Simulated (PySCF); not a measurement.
**NMR shielding calculation, with input and output: C4H11FGe**

C4H11FGe, SMILES C[C](C)(C)[GeH2][F], computed with GIAO PBE0/pcSseg-1 NMR shielding, non-relativistic, gas phase (PySCF 2.14.0).

The geometry comes from this level: GFN2-xTB. Figures and captions count atoms from 1; the log counts them from 0 in places.

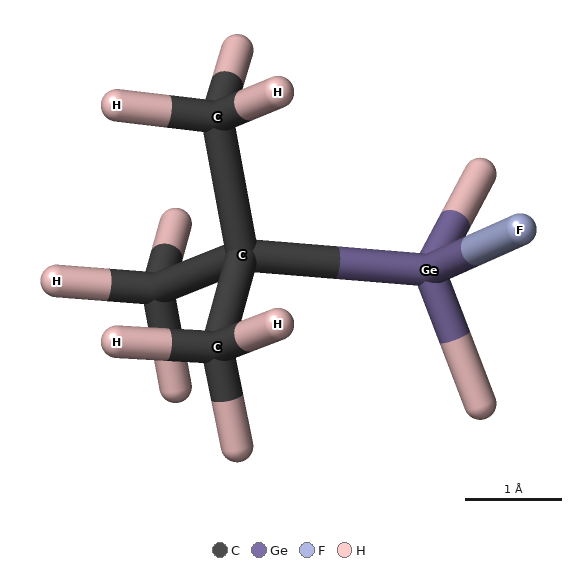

Figure 1. The input geometry (stick view, seen at a tilt). Sticks mark near contacts. Bond lengths as drawn: C–C 1.52 to 1.53 Å, C–Ge 2.02 Å, C–H 1.09 Å, F–Ge 1.76 Å and Ge–H 1.52 Å.

Input file:
```
{"job": {"kind": "nmr", "xc": "PBE0", "basis": "pcSseg-1"}, "charge": 0, "multiplicity": 1}
C     -1.071055     1.136783     0.164153
C     -0.154904    -0.076498     0.053559
C      0.232600    -0.575935     1.440632
C     -0.849249    -1.187205    -0.727652
Ge     1.529701     0.478601    -0.921568
F      2.267630     1.758088     0.036193
H     -1.991202     0.874572     0.685547
H     -1.332926     1.512153    -0.825363
H     -0.578272     1.936223     0.715862
H      0.905325    -1.430772     1.367285
H     -0.652311    -0.883109     1.997285
H      0.735955     0.210848     2.000945
H     -1.758630    -1.495343    -0.212500
H     -0.200618    -2.056793    -0.825178
H     -1.120789    -0.847579    -1.726323
H      1.366107     1.181436    -2.254605
H      2.665637    -0.523441    -0.978182
```

The first line tells a small driver script what to run in PySCF; the rest is the geometry in Å.

Hardware: 1 CPU thread, shared host.

Launched with:
```bash
OMP_NUM_THREADS=1 python <driver script> task.json out
```

What the program printed:
```
coarse grid: 60632 points
cycle   1  E = -2334.9908993164  dE = -3.682e-01  |g| = 1.093e+00  |ddm| = 3.527e+00
cycle   2  E = -2334.8203554024  dE =  1.705e-01  |g| = 1.492e+00  |ddm| = 1.528e+00
cycle   3  E = -2335.1178085686  dE = -2.975e-01  |g| = 2.216e-01  |ddm| = 1.050e+00
cycle   4  E = -2335.1246043531  dE = -6.796e-03  |g| = 6.427e-02  |ddm| = 1.564e-01
cycle   5  E = -2335.1251477596  dE = -5.434e-04  |g| = 1.298e-02  |ddm| = 5.148e-02
cycle   6  E = -2335.1251874904  dE = -3.973e-05  |g| = 3.960e-03  |ddm| = 1.594e-02
cycle   7  E = -2335.1251908908  dE = -3.400e-06  |g| = 7.835e-04  |ddm| = 3.925e-03
final grid: 128568 points
cycle   8  E = -2335.1251515779  dE = -1.367e-07  |g| = 8.287e-04  |ddm| = 3.255e-03
cycle   9  E = -2335.1251515396  dE =  3.834e-08  |g| = 9.620e-04  |ddm| = 1.952e-03
cycle  10  E = -2335.1251517372  dE = -1.976e-07  |g| = 1.050e-04  |ddm| = 9.567e-04
cycle  11  E = -2335.1251517399  dE = -2.670e-09  |g| = 2.148e-05  |ddm| = 1.296e-04
cycle  12  E = -2335.1251517399  dE = -6.366e-11  |g| = 3.521e-06  |ddm| = 1.610e-05
```

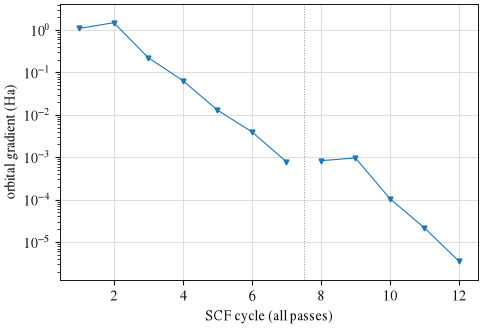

Figure 2. Convergence of the self-consistent field: orbital gradient against the SCF cycle. The dotted line marks the change from a coarse to the final integration grid. The first 7 cycles use a coarse grid, the final grid takes over at cycle 8, and the field converges after 12 cycles in all.

```
converged SCF energy = -2335.1251517399

GIAO shielding tensors (ppm)
atom      isotropic    diamagn.    paramagn.     s11        s22        s33       span
  0 C      158.577     247.594     -89.017    142.497    147.436    185.799     43.302
  1 C      151.203     246.840     -95.637    140.329    147.978    165.303     24.974
  2 C      158.563     247.597     -89.034    142.459    147.436    185.794     43.336
  3 C      159.957     247.464     -87.507    145.229    147.116    187.527     42.298
  4 Ge    1289.837    2755.648   -1465.811   1176.851   1270.346   1422.315    245.464
  5 F      431.600     476.450     -44.850    389.465    429.590    475.745     86.280
  6 H       30.754      30.936      -0.182     27.110     28.133     37.019      9.910
  7 H       30.308      31.088      -0.779     25.920     28.064     36.941     11.022
  8 H       29.895      30.981      -1.086     25.170     28.647     35.867     10.697
  9 H       30.309      31.090      -0.782     25.923     28.061     36.942     11.019
 10 H       30.753      30.938      -0.185     27.109     28.133     37.018      9.909
 11 H       29.894      30.983      -1.089     25.168     28.649     35.866     10.698
 12 H       30.688      30.756      -0.068     27.270     27.867     36.928      9.658
 13 H       30.488      30.919      -0.431     26.011     28.324     37.128     11.116
 14 H       30.487      30.919      -0.432     26.010     28.323     37.127     11.117
 15 H       26.243      28.895      -2.652     19.892     21.790     37.047     17.155
 16 H       26.244      28.898      -2.654     19.896     21.789     37.047     17.151
```

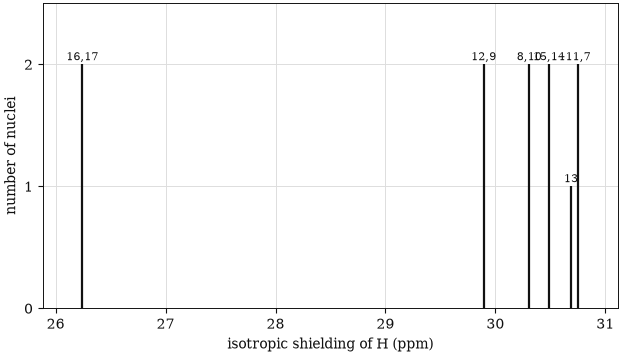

Figure 3. Isotropic shieldings of the hydrogen nuclei in this fixed geometry, labelled by atom number; shielding grows to the right, so chemical shift grows to the left. The least shielded is H16 (26.2 ppm), the most shielded H7 (30.8 ppm).

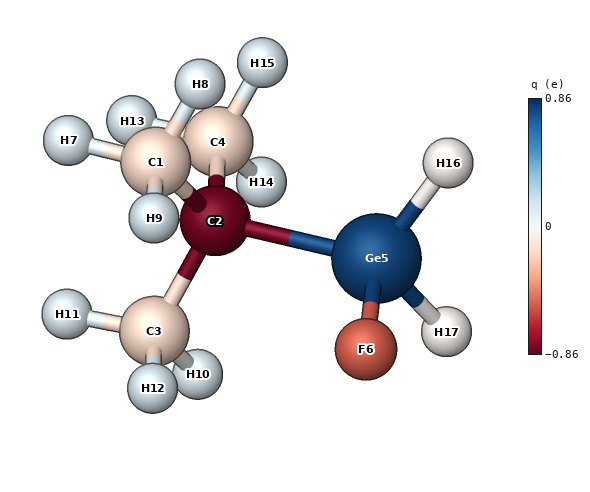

Figure 4. Mulliken charges, as the colour of each atom (ball-and-stick view, seen at a tilt; atoms are numbered from 1 in the order of the input; Mulliken charges depend strongly on the basis). By element: C −0.82 to −0.15, Ge +0.79, F −0.52 and H −0.03 to +0.13 e.

Key numbers:

```tsv
quantity	value
outcome	converged
total energy	−2335.125152 hartree
HOMO	−8.02 eV
LUMO	0.24 eV
dipole moment	2.78 D
isotropic shielding, C	151.2 to 160.0 ppm
isotropic shielding, Ge	1289.8 ppm
isotropic shielding, F	431.6 ppm
isotropic shielding, H	26.2 to 30.8 ppm
wall time	25 s
peak memory	0.84 GiB
```

Remarks:

Spin–orbit coupling is left out, which matters for the heavy atoms.

Hardware used: one thread of Arm Neoverse V2. The machine was shared with other jobs.
